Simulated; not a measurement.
# Simulated STM of Ag(111)-(2x1)-S, hcp site

What would an STM show on Ag(111)-(2x1)-S, hcp site at several biases?

Method: plane-wave DFT, PBE-D3(BJ), built-in PAW, in the first sound run; inputs show where later runs differ.

**1. The starting structure**

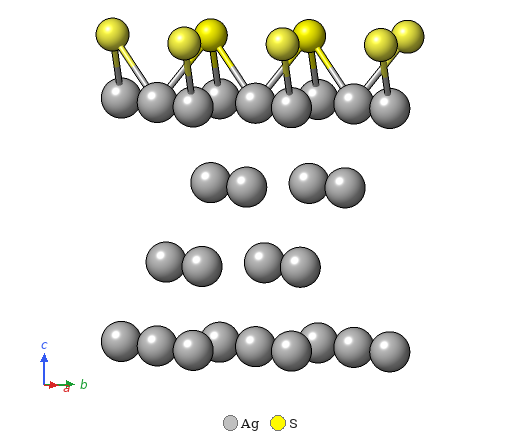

The cell as given, from the side, with the c axis up (silver light grey, sulfur yellow). 1×2×1 cells are drawn. Some periodic images of atoms are drawn too.

The cell holds 9 atoms: 8 Ag and 1 S. Cell: a = 5.784 Å, b = 2.892 Å, c = 26.011 Å, α = 90.0°, β = 90.0°, γ = 60.0°. Vacuum lies along c.

**2. Relaxing the slab**

The structure is relaxed first, because levels and dipoles at a surface follow the positions of the outer atoms.

File input.yaml:

```yaml
crystal:
  lattice:
    - [5.7841334701, 0.0, 0.0]
    - [1.4460333675, 2.504603262, 0.0]
    - [0.0, 0.0, 26.0107386103]
  atoms:
    - { symbol: Ag, position: [0.0, 0.0, 0.3267881058] }
    - { symbol: Ag, position: [0.5, 0.0, 0.3267881058] }
    - { symbol: Ag, position: [0.16666667, 0.33333333, 0.4175722483] }
    - { symbol: Ag, position: [0.66666667, 0.33333333, 0.4175722483] }
    - { symbol: Ag, position: [0.33333333, 0.66666667, 0.5083563908] }
    - { symbol: Ag, position: [0.83333333, 0.66666667, 0.5083563908] }
    - { symbol: Ag, position: [0.0, 0.0, 0.5991405333] }
    - { symbol: Ag, position: [0.5, 0.0, 0.5991405333] }
    - { symbol: S, position: [0.3333333333, 0.6666666667, 0.6732118942] }
kpoints:
  mp_grid: { grid: [6, 11, 1] }
hamiltonian:
  xc: pbe
  dispersion: d3bj
scf:
  occupations: { method: fermi_dirac, width: 0.1 }
  convergence: { dr2_threshold: 1.0e-08 }
efield:
  axis: 3
  dipole_correction: true
  ramp_position: 0.97
  ramp_width: 0.06
relax:
  f_tol: 0.015
  max_steps: 90
  constraints: [{ sites: [0, 1, 2, 3] }]
output:
  write_potential: true
  write_density: true
  volumetric_format: npy
```

Started as:

```console
> dft run input.yaml --threads 4 --pin off --max-ram 6144MiB --backend cpu --events-out ev --progress --plain --runs-dir out
```

Numbers of over 12 decimals in the logs are rounded to 6 here.

Log:

```text
Warning: crystal.symmetry: narrowed to the stabiliser of the k-point mesh — unitary ops 2 → 1; excluded 1 operation that carries a point of the 6×11×1 mesh (shift [0, 0, 0]) off the mesh (the run samples exactly the mesh kpoints.mp_grid names, as under crystal.symmetry.detect: false, and its converged state has the mesh's symmetry, not the crystal's; ε∞, the Born charges and the force constants of a linear response (`dielectric:` by the response, `phonons.method: dfpt`) are averaged over those of the crystal's operations that the state keeps within a tolerance, where `mesh_tensors`, `unaveraged_element` or `gamma_mean_max_change_ev_ang2` stands beside them; [rest of the remark cut]
Engine: dft, aarch64-unknown-linux-gnu
Pseudopotentials: kind: paw
Pseudopotential: Ag, paw, valence charge 19, recommended cutoff 420 eV (normal), Ag.paw
Pseudopotential: S, paw, valence charge 6, recommended cutoff 420 eV (normal), S.paw
Functional definition: PBE
  parameter kappa = 0.804
  parameter beta = 0.066725
  exchange = pbe_x(kappa = kappa, mu = beta*pi^2/3)
  correlation = pbe_c(beta = beta)
Crystal: 9 atoms, lattice volume = 376.817 Å³
Basis set: ecut = 420 eV, 7391 PW (Γ), exchange–correlation on 80×40×360 points (8 copies of the dense FFT grid, shifted against one another)
Bands: 95, of which v1, the nominal top of the filled ones, is band 79 counted from 1 (78 counted from 0)
Symmetry: 1 space group operations
k-points: 34 of 66 (time reversal used)
Non-local potential: Ag, projectors of the file, l = 0: 3, l = 1: 2, l = 2: 2, l = 3: 1
Non-local potential: S, projectors of the file, l = 0: 2, l = 1: 2, l = 2: 2
PAW form: soft (Blöchl's): semilocal exchange-correlation on the pseudo side does not see the compensation charge
PAW one-centre angular grid: Ag, 590 points (default); XC on 64 Gauss nodes
PAW one-centre angular grid: S, 110 points (default); XC on 64 Gauss nodes
Initial density: superposition of atomic densities (neutral atoms: chi_scale 0, normalization atom), corrected by the library's trained network
Initial wavefunctions: pseudopotential atomic-orbital guess
Functional: x = pbe(κ = 0.804, μ = 0.219515), c = pbe(β = 0.066725)
SCF iter   1: F=—  HF=-61629.067537 eV  |F-HF|=—  |Δ(HF+E_count)|=         —  Δρ=2.90e-3  dr2=5.89e-1  ethr=1.77e-3  p=-0.138 e·Å  D=-6.62e-2 V/Å  ΔV_dip=1.72 eV  dr2_dipole=3.16e-1  V_vac-E_F(+/−)=5.94/4.22 eV  ⟨swp⟩=7.3  Hψ=13406  notcnv=0  defer=165
efield: sawtooth ramp at fractional position 0.9700 (set: `efield.ramp_position`, or a place that a band, a saddle search or an elastic batch's reference lends), width 0.0600; the density the first Hamiltonian is built on has a dipole p = -0.138 e·Å; the dipole correction subtracts the counter field D = -6.62e-2 V/Å, which shifts the + side's vacuum level by +1.72 eV against the − side's; the planar-averaged density in the ramp window peaks in size at 3.2e-6 e/Å³
preconditioner: auto → LDOS  [metal: Δε(μ)=0.052 eV  Ē_g=9.343 eV  σ=0.100 eV  W_gap=0.13  n_scr=66 (ndim 8)  ℏωp=18.5 eV  f_vac=0.556  D(μ)=3.43/eV (n_scr^D=16)  β→1.0]
SCF iter   2: F=—  HF=-61629.065801 eV  |F-HF|=—  |Δ(HF+E_count)|=   1.74e-3  Δρ=1.32e-3  dr2=9.88e-3  ethr=3.73e-4  p=-0.123 e·Å  D=-5.89e-2 V/Å  ΔV_dip=1.53 eV  dr2_dipole=1.62e-6  V_vac-E_F(+/−)=5.97/4.44 eV  ⟨swp⟩=1.8  Hψ=3870  notcnv=0  defer=174
SCF iter   3: F=—  HF=-61629.066352 eV  |F-HF|=—  |Δ(HF+E_count)|=   5.51e-4  Δρ=8.69e-4  dr2=3.53e-3  ethr=6.25e-6  p=-0.118 e·Å  D=-5.68e-2 V/Å  ΔV_dip=1.48 eV  dr2_dipole=9.53e-7  V_vac-E_F(+/−)=5.93/4.45 eV  ⟨swp⟩=2.8  Hψ=6105  notcnv=0  defer=174
SCF iter   4: F=—  HF=-61629.065504 eV  |F-HF|=—  |Δ(HF+E_count)|=   8.48e-4  Δρ=1.86e-4  dr2=1.51e-4  ethr=2.24e-6  p=-0.119 e·Å  D=-5.73e-2 V/Å  ΔV_dip=1.49 eV  dr2_dipole=9.09e-7  V_vac-E_F(+/−)=5.95/4.46 eV  ⟨swp⟩=2.0  Hψ=5524  notcnv=0  defer=174
SCF iter   5: F=—  HF=-61629.065460 eV  |F-HF|=—  |Δ(HF+E_count)|=   4.43e-5  Δρ=3.50e-5  dr2=9.21e-6  ethr=9.55e-8  p=-0.119 e·Å  D=-5.73e-2 V/Å  ΔV_dip=1.49 eV  dr2_dipole=1.68e-6  V_vac-E_F(+/−)=5.95/4.46 eV  ⟨swp⟩=3.0  Hψ=6063  notcnv=0  defer=174
SCF iter   6: F=—  HF=-61629.065435 eV  |F-HF|=—  |Δ(HF+E_count)|=   2.51e-5  Δρ=1.99e-5  dr2=2.21e-6  ethr=5.83e-9  p=-0.119 e·Å  D=-5.72e-2 V/Å  ΔV_dip=1.49 eV  dr2_dipole=4.18e-8  V_vac-E_F(+/−)=5.95/4.46 eV  ⟨swp⟩=2.4  Hψ=5333  notcnv=0  defer=174
SCF iter   7: F=—  HF=-61629.065435 eV  |F-HF|=—  |Δ(HF+E_count)|=   3.18e-7  Δρ=5.09e-6  dr2=1.81e-7  ethr=1.40e-9  p=-0.119 e·Å  D=-5.72e-2 V/Å  ΔV_dip=1.49 eV  dr2_dipole=2.99e-8  V_vac-E_F(+/−)=5.95/4.46 eV  ⟨swp⟩=2.0  Hψ=4665  notcnv=0  defer=174
SCF iter   8: F=—  HF=-61629.065435 eV  |F-HF|=—  |Δ(HF+E_count)|=   1.68e-7  Δρ=1.57e-6  dr2=1.83e-8  ethr=1.15e-10  p=-0.119 e·Å  D=-5.72e-2 V/Å  ΔV_dip=1.49 eV  dr2_dipole=4.85e-9  V_vac-E_F(+/−)=5.95/4.46 eV  ⟨swp⟩=2.0  Hψ=4653  notcnv=0  defer=174
SCF iter   9: F=-61629.065435 eV  HF=-61629.065435 eV  |F-HF|=1.04e-8  |Δ(HF+E_count)|=   3.07e-8  Δρ=7.23e-7  dr2=2.71e-9  ethr=6.33e-12  p=-0.119 e·Å  D=-5.72e-2 V/Å  ΔV_dip=1.49 eV  dr2_dipole=3.12e-11  V_vac-E_F(+/−)=5.95/4.46 eV  ⟨swp⟩=9.0  Hψ=19255  notcnv=0
SCF 1 converged in 9 iterations: F = -61629.065435 eV  dr2 = 2.71e-9
  greatest PAW one-centre occupation: 1.000 electrons in one spin orbital (limit 2), on the Ag atom at site 5 (counted from 0), in its partial waves of l = 0
relax step   1: F+E_penalty+E_count = -61629.06543542 eV  Δ(F+E_penalty+E_count) = +0.000e0 eV  max|allowed force component| = 3.182e-1 eV/Å  Δτ_max = 0.0000 Å  (9 SCF iters, accepted)
Initial density: handed on by an earlier stage of this run
Initial wavefunctions: those handed on with the density
iter 1 solved again at ethr=1.13e-5 eV; its pass at ethr=3.10e-3 eV (dr2=1.79e-2 eV) is discarded
SCF iter   1: F=—  HF=-61629.094925 eV  |F-HF|=—  |Δ(HF+E_count)|=         —  Δρ=2.37e-3  dr2=1.57e-2  ethr=1.13e-5  p=-0.119 e·Å  D=-5.72e-2 V/Å  ΔV_dip=1.49 eV  dr2_dipole=2.81e-4  V_vac-E_F(+/−)=5.94/4.45 eV  ⟨swp⟩=2.6  Hψ=11513  notcnv=0  defer=184
efield: sawtooth ramp at fractional position 0.9700 (set: `efield.ramp_position`, or a place that a band, a saddle search or an elastic batch's reference lends), width 0.0600; the density the first Hamiltonian is built on has a dipole p = -0.119 e·Å; the dipole correction subtracts the counter field D = -5.72e-2 V/Å, which shifts the + side's vacuum level by +1.49 eV against the − side's; the planar-averaged density in the ramp window peaks in size at 1.1e-6 e/Å³
[...]
SCF iter   6: F=—  HF=-61629.099870 eV  |F-HF|=—  |Δ(HF+E_count)|=   7.90e-5  Δρ=5.26e-6  dr2=1.95e-7  ethr=2.27e-9  p=-0.113 e·Å  D=-5.44e-2 V/Å  ΔV_dip=1.42 eV  dr2_dipole=3.39e-8  V_vac-E_F(+/−)=5.88/4.46 eV  ⟨swp⟩=2.0  Hψ=4637  notcnv=0  defer=188
SCF iter   7: F=—  HF=-61629.099870 eV  |F-HF|=—  |Δ(HF+E_count)|=   3.74e-8  Δρ=1.76e-6  dr2=1.62e-8  ethr=1.23e-10  p=-0.113 e·Å  D=-5.44e-2 V/Å  ΔV_dip=1.42 eV  dr2_dipole=2.46e-10  V_vac-E_F(+/−)=5.88/4.46 eV  ⟨swp⟩=2.0  Hψ=4677  notcnv=0  defer=188
SCF iter   8: F=-61629.099870 eV  HF=-61629.099870 eV  |F-HF|=3.76e-9  |Δ(HF+E_count)|=   1.89e-8  Δρ=6.30e-7  dr2=1.33e-9  ethr=6.33e-12  p=-0.113 e·Å  D=-5.44e-2 V/Å  ΔV_dip=1.42 eV  dr2_dipole=3.07e-13  V_vac-E_F(+/−)=5.88/4.46 eV  ⟨swp⟩=9.0  Hψ=19773  notcnv=0
SCF 3 converged in 8 iterations: F = -61629.099870 eV  dr2 = 1.33e-9
relax step   3: F+E_penalty+E_count = -61629.09987002 eV  Δ(F+E_penalty+E_count) = -8.574e-3 eV  max|allowed force component| = 1.064e-1 eV/Å  Δτ_max = 0.0478 Å  (8 SCF iters, accepted)
[...]
relax step   4: F+E_penalty+E_count = -61629.10141541 eV  Δ(F+E_penalty+E_count) = -1.545e-3 eV  max|allowed force component| = 3.182e-2 eV/Å  Δτ_max = 0.0503 Å  (8 SCF iters, accepted)
SCF iter   1: F=—  HF=-61629.102933 eV  |F-HF|=—  |Δ(HF+E_count)|=         —  Δρ=6.39e-4  dr2=1.52e-3  ethr=8.83e-6  p=-0.115 e·Å  D=-5.53e-2 V/Å  ΔV_dip=1.44 eV  dr2_dipole=4.01e-5  V_vac-E_F(+/−)=5.90/4.46 eV  ⟨swp⟩=3.0  Hψ=6606  notcnv=0  defer=188
efield: sawtooth ramp at fractional position 0.9700 (set: `efield.ramp_position`, or a place that a band, a saddle search or an elastic batch's reference lends), width 0.0600; the density the first Hamiltonian is built on has a dipole p = -0.115 e·Å; the dipole correction subtracts the counter field D = -5.53e-2 V/Å, which shifts the + side's vacuum level by +1.44 eV against the − side's; the planar-averaged density in the ramp window peaks in size at 1.2e-6 e/Å³
preconditioner: auto → LDOS  [metal: Δε(μ)=0.027 eV  Ē_g=9.403 eV  σ=0.100 eV  W_gap=0.07  n_scr=66 (ndim 8)  ℏωp=18.5 eV  f_vac=0.559  D(μ)=3.35/eV (n_scr^D=12)  β→1.0]
SCF iter   2: F=—  HF=-61629.102708 eV  |F-HF|=—  |Δ(HF+E_count)|=   2.24e-4  Δρ=5.26e-4  dr2=9.13e-4  ethr=9.64e-7  p=-0.115 e·Å  D=-5.51e-2 V/Å  ΔV_dip=1.43 eV  dr2_dipole=6.35e-6  V_vac-E_F(+/−)=5.89/4.46 eV  ⟨swp⟩=2.9  Hψ=7042  notcnv=0  defer=186
SCF iter   3: F=—  HF=-61629.102360 eV  |F-HF|=—  |Δ(HF+E_count)|=   3.48e-4  Δρ=4.49e-5  dr2=5.95e-6  ethr=5.78e-7  p=-0.115 e·Å  D=-5.52e-2 V/Å  ΔV_dip=1.43 eV  dr2_dipole=2.24e-7  V_vac-E_F(+/−)=5.89/4.46 eV  ⟨swp⟩=2.0  Hψ=5196  notcnv=0  defer=186
SCF iter   4: F=—  HF=-61629.102242 eV  |F-HF|=—  |Δ(HF+E_count)|=   1.18e-4  Δρ=2.66e-5  dr2=2.53e-6  ethr=3.76e-9  p=-0.115 e·Å  D=-5.52e-2 V/Å  ΔV_dip=1.43 eV  dr2_dipole=2.30e-9  V_vac-E_F(+/−)=5.89/4.46 eV  ⟨swp⟩=3.0  Hψ=6991  notcnv=0  defer=186
SCF iter   5: F=—  HF=-61629.102242 eV  |F-HF|=—  |Δ(HF+E_count)|=   5.04e-7  Δρ=6.13e-6  dr2=1.34e-7  ethr=1.60e-9  p=-0.115 e·Å  D=-5.52e-2 V/Å  ΔV_dip=1.43 eV  dr2_dipole=9.01e-12  V_vac-E_F(+/−)=5.89/4.46 eV  ⟨swp⟩=2.0  Hψ=5586  notcnv=0  defer=186
SCF iter   6: F=—  HF=-61629.102242 eV  |F-HF|=—  |Δ(HF+E_count)|=   7.17e-9  Δρ=1.90e-6  dr2=1.06e-8  ethr=8.51e-11  p=-0.115 e·Å  D=-5.52e-2 V/Å  ΔV_dip=1.43 eV  dr2_dipole=1.17e-10  V_vac-E_F(+/−)=5.89/4.46 eV  ⟨swp⟩=2.6  Hψ=5323  notcnv=0  defer=186
SCF iter   7: F=-61629.102242 eV  HF=-61629.102242 eV  |F-HF|=7.64e-9  |Δ(HF+E_count)|=   1.23e-8  Δρ=5.15e-7  dr2=8.17e-10  ethr=6.33e-12  p=-0.115 e·Å  D=-5.52e-2 V/Å  ΔV_dip=1.43 eV  dr2_dipole=4.41e-11  V_vac-E_F(+/−)=5.89/4.46 eV  ⟨swp⟩=8.8  Hψ=19953  notcnv=0
SCF 5 converged in 7 iterations: F = -61629.102242 eV  dr2 = 8.17e-10
relax step   5: F+E_penalty+E_count = -61629.10224161 eV  Δ(F+E_penalty+E_count) = -8.262e-4 eV  max|allowed force component| = 3.083e-3 eV/Å  Δτ_max = 0.0241 Å  (7 SCF iters, accepted)
NSCF: frozen V_eff on 34 k-points
the band table was solved once a step of the walk had ended and its energy, with any forces and stress, was formed, with the checks that follow a solve (17802 applications of the Hamiltonian). They found nothing against the state; the energy, forces and stress were not computed again (output.eigenvalues in the input reference)
WARN: The output density's exchange-correlation potential varies sharply where the density is thin. Do not read a vacuum level from v_tot or v_xc, or from such a field of the output density. On a cell that repeats whose density bears no net charge and no dipole along the vacuum's axis use v_es (v_loc + v_h of the components); under efield.dipole_correction with no amplitude use v_es + v_field, which holds any externa [...]
SCF converged after 7 iterations
Free energy (F): -61629.102242 eV
Harris-Foulkes:  -61629.102242 eV  (|F-HF|=7.64e-9)
Internal energy: -61628.996243 eV  (E = F + TS)
E sigma→0 (E₀):  -61629.049242 eV
Entropy (-TS):   -0.105998 eV (-11.778 meV/atom)
Fermi energy:    3.554252 eV
Dipole field:    D = -0.055160 V/Å  (p = -0.114866 e·Å, saw-weighted, corrected)
Work function:   Φ+ = 5.8947 eV   Φ− = 4.4599 eV
Levels:          The Fermi level and band energies are counted from a zero that moves with the ramp; work functions are not
--- Per-component energies (eV) ---
  E_band       = -3975.798391
  E_kinetic    = 4323.893787
  E_local      = -283768.595194  (includes V_loc(G=0)·N_el)
  E_nonlocal   = 669.567075
  E_hartree    = 140033.987729
  E_xc         = -1574.294748
  E_vxc        = -1964.163360  (∫ρ·V_xc dr)
  E_paw        = -31816.797771  (= ΣΔE_a)
  E_vpaw       = -3297.807834  (= ΣTr[D̂ρ^β])
  E_aug_tail   = 0.002593  (compensation charges beyond the density's cutoff)
  E_efield     = 0.003168  (sawtooth field / dipole correction)
  E_vefield    = -6.670346  (∫n·V_field dr)
  E_ewald      = 110507.238768
  E_disp       = -4.001651  (pairwise vdW)
  E_smearing   = -0.105998  (= −TS)
  E_closure    = 0.000000  (closes the sum)
  Σ components = -61629.102242   (vs F -61629.102242, Δ=0.00e0)
--- Forces (eV/Å), atoms counted from 1 ---
  atom   1  Ag    -0.03125882     0.01977037    -0.01896561
  atom   2  Ag     0.02868801    -0.01708873     0.00384154
  atom   3  Ag    -0.00256965    -0.00017892     0.04667869
  atom   4  Ag     0.00735591    -0.00383562    -0.03134945
  atom   5  Ag     0.00105733    -0.00054469     0.00139717
  atom   6  Ag    -0.00017309     0.00005270     0.00075476
  atom   7  Ag    -0.00000415    -0.00007341    -0.00039737
  atom   8  Ag    -0.00268869     0.00172408    -0.00308328
  atom   9  S     -0.00040389     0.00017266     0.00112047
  max |Σ_I F_I| component: 3.07e-6 eV/Å
--- Band table (eV; the first three rows and the last of 34) ---
  k-point 0: bands = [... 75 lower, 0.8395, 1.4910, 2.0173, 3.1179, 3.6749, 4.3198, 4.7295, 5.0751, ... 12 higher]
  k-point 1: bands = [... 75 lower, 0.7344, 1.8784, 1.9888, 3.3384, 3.6304, 4.2600, 4.7621, 5.1196, ... 12 higher]
  k-point 2: bands = [... 75 lower, 1.2079, 2.0334, 2.5668, 3.2834, 3.5114, 4.1389, 4.6874, 5.7372, ... 12 higher]
  k-point 33: bands = [... 75 lower, 2.6944, 3.0553, 3.6383, 4.2282, 5.0088, 5.4721, 6.7620, 7.4198, ... 12 higher]
--- Relaxed structure (5 steps of the walk, 5 accepted, 0 SCFs on fresh bases) ---
  F+E_penalty+E_count = -61629.10224161 eV   max|allowed force component| = 3.083e-3 eV/Å
  atoms:
    - { symbol: Ag, position: [0.0, 0.0, 0.3267881058] }
    - { symbol: Ag, position: [0.500000, 0.0, 0.3267881058] }
    - { symbol: Ag, position: [0.16666667, 0.33333333, 0.4175722483] }
    - { symbol: Ag, position: [0.666667, 0.333333, 0.4175722483] }
    - { symbol: Ag, position: [0.335103, 0.665324, 0.507564] }
    - { symbol: Ag, position: [0.833725, 0.666861, 0.507900] }
    - { symbol: Ag, position: [-0.00692158, 0.00682034, 0.598069] }
    - { symbol: Ag, position: [0.510669, -0.010657, 0.599152] }
    - { symbol: S, position: [0.309248, 0.690524, 0.669956] }
```

Wall time 2.2 min (4 threads of Arm Neoverse V2, shared host); peak memory 1.4 GiB; 8.7 min of CPU time.

Step by step:

| step | energy less that of the first step (eV) | largest force component (eV/Å) |
| --- | --- | --- |
| 1 | 0.0000 | 0.3182 |
| 2 | -0.0259 | 0.2610 |
| 3 | -0.0344 | 0.1064 |
| 4 | -0.0360 | 0.0318 |
| 5 | -0.0368 | 0.0031 |

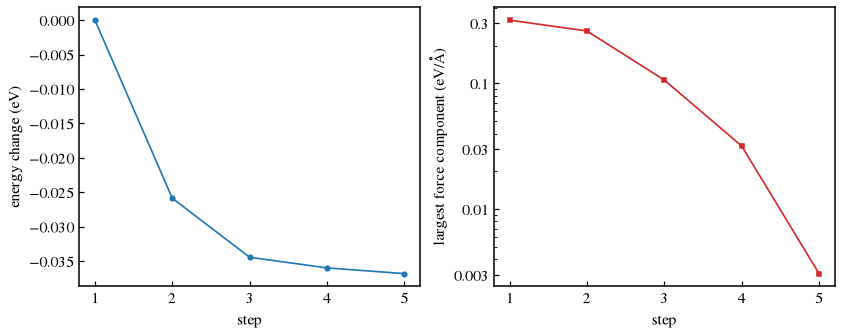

Energy and largest force along the relaxation.

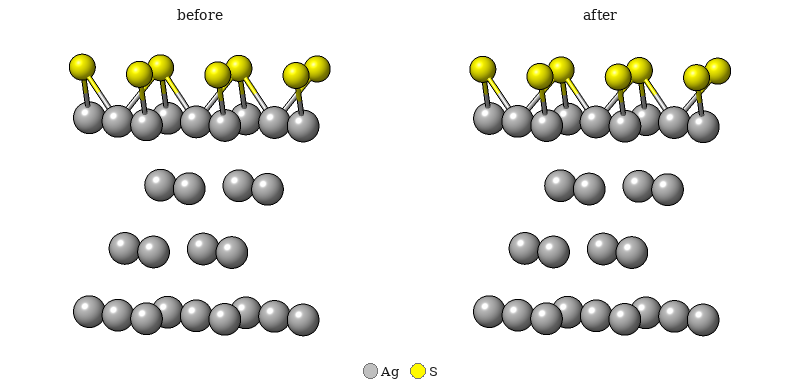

Before and after, at one scale.

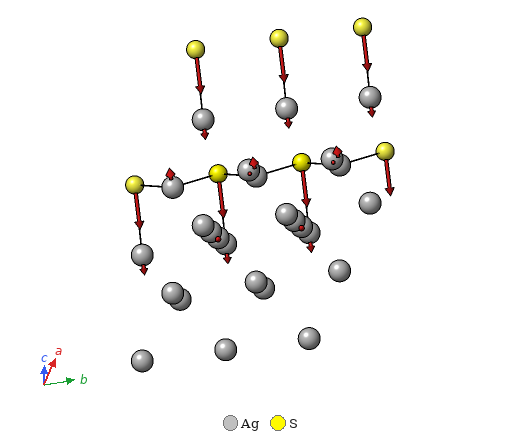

Displacements in the relaxation, exaggerated; the longest in the cell stands for 0.15 Å. 1×2×1 cells are drawn. Some periodic images of atoms are drawn too.

The atoms that moved most (Å):

| atom | dx | dy | dz | length |
| --- | --- | --- | --- | --- |
| S9 | -0.105 | 0.060 | -0.085 | 0.147 |
| Ag8 | 0.046 | -0.027 | 0.000 | 0.053 |
| Ag7 | -0.030 | 0.017 | -0.028 | 0.044 |
| Ag5 | 0.008 | -0.003 | -0.021 | 0.022 |
| Ag6 | 0.003 | 0.000 | -0.012 | 0.012 |

This step gave:

```
energy at zero smearing        : -61629.0492 eV
work function, upper face      : 5.895 eV
work function, lower face      : 4.460 eV
dipole along the normal        : -0.1149 e·Å
step between the vacuum levels : 1.435 eV
```

The relaxation took 5 steps and lowered the energy by 0.037 eV; the largest force on the free atoms ends at 0.0031 eV/Å.

The work function of the upper face is 5.89 eV.

(Part 1 of 3 ends here.)

[Logs are printed without paths, hosts, clocks, repeated set-up lines and the standing remarks that a program may print on its own settings, such as how far it seeks lower states.]

[Hosts, paths, dates, database ids (printed as entryN), source tags and the programs' standing remarks are cut or masked in the printed files.]
